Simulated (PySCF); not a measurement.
# triplet CS at 6 levels

Aim: a comparison of 6 runs (UB2PLYP/STO-3G, UM06-2X/STO-3G, UPBE0/STO-3G, NEVPT2(4,4)/STO-3G, UCISD/STO-3G, ROCCSD(T)/STO-3G) of triplet CS. Input form: a Python script.

The results are computed with PySCF 2.14.0.

22 further runs of the same task are left out: 13 that didn't finish, 9 set aside as unsound or not needed.

## (1) Starting point

CS: 2 atoms, total charge 0, spin state triplet. SMILES of the parent species: `[C-]#[S+]`. The bond length is the one measured for the parent species. That shape belongs to the parent species and isn't relaxed for this state.

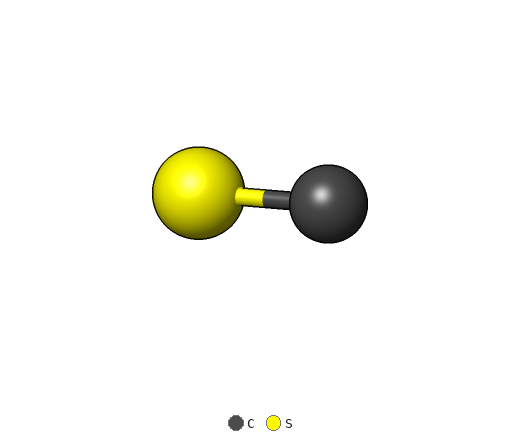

Viewed from a chosen angle; carbon dark grey, sulfur yellow.

## (2) The energy at UB2PLYP/STO-3G (run 1)

job.py reads:

```python
from pyscf import gto, dft, mp

molecule = gto.M(
    atom='C 0.000000 0.000000 0.000000; S 0.000000 0.000000 1.534941',
    spin=2,
    basis='sto-3g',
    verbose=4,
    charge=0,
    max_memory=1860,
)

mf = dft.UKS(molecule)
mf.xc = '0.53*HF + 0.47*B88, 0.73*LYP'
mf.conv_tol = 1e-10
mf.grids.level = 5
mf.kernel()
if not mf.converged:
    mf = mf.newton().run(mf.mo_coeff, mf.mo_occ)

pt = mp.MP2(mf, frozen=6).run()
e_tot = mf.e_tot + 0.27 * pt.e_corr
print('PT2 part  %.8f' % (0.27 * pt.e_corr))
print('E(%s) = %.9f' % ('B2PLYP', e_tot))
```

On the command line:

```bash
$ OMP_NUM_THREADS=1 python job.py
```

The log of the run:

```text
PySCF version 2.14.0

[... 51 lines left out ...]
[... the frontier-level lines of each cycle are left out ...]
[... 3 lines left out ...]
[... 46 lines left out ...]
converged SCF energy = -430.947710350217  <S^2> = 2.1207209  2S+1 = 3.0794291
[... 1 line left out ...]
******** <class 'pyscf.mp.ump2.UMP2'> ********
nocc = (np.int64(6), np.int64(4)), nmo = (8, 8)
frozen orbitals 6
E(UMP2) = -431.04611273164  E_corr = -0.0984023814233761
E(SCS-UMP2) = -431.044936758109  E_corr = -0.0972264078923913
E_corr(same-spin) = -0.0240651344026846
E_corr(oppo-spin) = -0.0743372470206914
PT2 part  -0.02656864
E(B2PLYP) = -430.974278993
```

Run time: 2.1 s. Hardware: 1 thread of Arm Neoverse V1, shared host; peak memory 0.17 GiB.

## (3) A single-point energy at UM06-2X/STO-3G (run 2)

job.py reads:

```python
from pyscf import gto, dft

mol = gto.M(
    atom=[
    ('C', (0.000000, 0.000000, 0.000000)),
    ('S', (0.000000, 0.000000, 1.534941)),
],
    charge=0,
    spin=2,
    basis='sto-3g',
    max_memory=1860,
    verbose=4,
)

mf = dft.UKS(mol)
mf.xc = 'm06-2x'
mf.conv_tol = 1e-10
mf.grids.level = 5
mf.kernel()
if not mf.converged:
    mf = mf.newton().run(mf.mo_coeff, mf.mo_occ)

e_tot = mf.e_tot
print('Final energy', e_tot)
```

On the command line:

```bash
$ OMP_NUM_THREADS=1 python job.py
```

The log of the run:

```text
PySCF version 2.14.0

[... 50 lines left out ...]
[... the frontier-level lines of each cycle are left out ...]
[... 3 lines left out ...]
[... 50 lines left out ...]
converged SCF energy = -431.193394720842  <S^2> = 2.0515609  2S+1 = 3.0341792
Final energy -431.1933947208421
```

It took 3.3 s on 1 thread of Arm Neoverse V1, shared host; peak memory 0.18 GiB.

Runs 3 to 4 aren't shown in full; the table further down has their settings and results.

## (4) A single-point energy at UCISD/STO-3G (run 5)

start.xyz reads:

```xyz
2
CS
C      0.000000     0.000000     0.000000
S      0.000000     0.000000     1.534941
```

calc.py reads:

```python
from pyscf import gto, scf, ci

mol = gto.M(
    atom='start.xyz',
    spin=2,
    verbose=4,
    max_memory=1860,
    charge=0,
    basis='sto-3g',
)

mf = scf.UHF(mol)
mf.conv_tol = 1e-10
mf.kernel()
if not mf.converged:
    mf = mf.newton().run(mf.mo_coeff, mf.mo_occ)

cisd = ci.CISD(mf, frozen=6)
cisd.kernel()
e_final = cisd.e_tot
print('E = %.10f Eh' % e_final)
```

On the command line:

```bash
$ OMP_NUM_THREADS=1 python calc.py
```

The log of the run:

```text
PySCF version 2.14.0

[... 35 lines left out ...]
[... the frontier-level lines of each cycle are left out ...]
[... 3 lines left out ...]
[... 130 lines left out ...]
converged SCF energy = -430.401116733699  <S^2> = 2.5042164  2S+1 = 3.3191664
[... 1 line left out ...]
******** <class 'pyscf.ci.ucisd.UCISD'> ********
CISD nocc = (np.int64(6), np.int64(4)), nmo = (8, 8)
frozen orbitals 6
max_cycle = 50
direct = 0
conv_tol = 1e-09
max_cycle = 50
max_space = 12
lindep = 0
nroots = 1
Init t2, MP2 energy = -0.0383992028828865
UCISD converged
E(UCISD) = -430.4705587084745  E_corr = -0.06944197477589435
E = -430.4705587085 Eh
```

Run time: 0.74 s. Hardware: 1 thread of Arm Neoverse V1, shared host; peak memory 0.1 GiB.

## (5) The energy at ROCCSD(T)/STO-3G (run 6)

input.py reads:

```python
from pyscf import gto, cc

mol = gto.M(
    atom='''
C      0.000000     0.000000     0.000000
S      0.000000     0.000000     2.900618
''',
    spin=2,
    basis='sto-3g',
    verbose=3,
    max_memory=1860,
    unit='bohr',
)

calc0 = mol.ROHF()
calc0.conv_tol = 1e-10
calc0.kernel()
if not calc0.converged:
    calc0 = calc0.newton().run(calc0.mo_coeff, calc0.mo_occ)

mycc = cc.CCSD(calc0, frozen=6)
mycc.kernel()
e_t = mycc.ccsd_t()
e_tot = mycc.e_tot + e_t
print('E = %.10f Eh' % e_tot)
```

On the command line:

```bash
$ OMP_NUM_THREADS=1 python input.py
```

The log of the run:

```text
converged SCF energy = -430.373781716222

WARN: RCCSD method does not support ROHF method. ROHF object is converted to UHF object and UCCSD method is called.

E(UCCSD) = -430.4718545757141  E_corr = -0.0980728594925586
UCCSD(T) correction = -0.00326008659279862
E = -430.4751146623 Eh
```

Wall time 0.82 s (1 thread of Arm Neoverse V1, shared host); peak memory 0.12 GiB.

## (6) All runs side by side

```tsv
run	level	frozen core orbitals	integration grid	energy (Eh)	dipole moment (D) of the reference	HOMO energy (eV)	LUMO energy (eV)	wall time
1	UB2PLYP/STO-3G	6	5	-430.974279	0.27	-2.68	1.06	2.1 s
2	UM06-2X/STO-3G	–	5	-431.193395	0.18	-2.50	0.45	3.3 s
3	UPBE0/STO-3G	–	5	-431.010587	0.12	-1.26	-0.94	1.9 s
4	NEVPT2(4,4)/STO-3G	–	–	-430.460709	0.82	–	–	0.86 s
5	UCISD/STO-3G	6	–	-430.470559	0.47	-4.90	6.09	0.74 s
6	ROCCSD(T)/STO-3G	6	–	-430.475115	0.82	–	–	0.82 s
```

## (7) Outcome

```
                                          quantity          value
                               run 6: total energy  -430.47511 Eh
       run 6: dipole moment (Hartree–Fock density)         0.82 D
run 6: correlation energy (6 core orbitals frozen)     -101.3 mEh
                             run 6: (T) correction      -3.26 mEh
          run 6: ⟨S²⟩ of the reference determinant          2.000
                              run 6: T1 diagnostic          0.041
```

In words: Over runs 1, 2, 3 the dipole moment (its size) runs from 0.12 D (UPBE0/STO-3G) to 0.27 D (UB2PLYP/STO-3G). A double hybrid's value is that of its SCF part. Totals of different functionals can't be ranked against each other. In runs 1, 2, 3, 4, 5, 6 the basis is minimal, so the values are rough. Spin contamination of the reference: run 5 ⟨S²⟩ = 2.50, run 1 ⟨S²⟩ = 2.12. All runs together took 9.7 s, the longest 3.3 s.
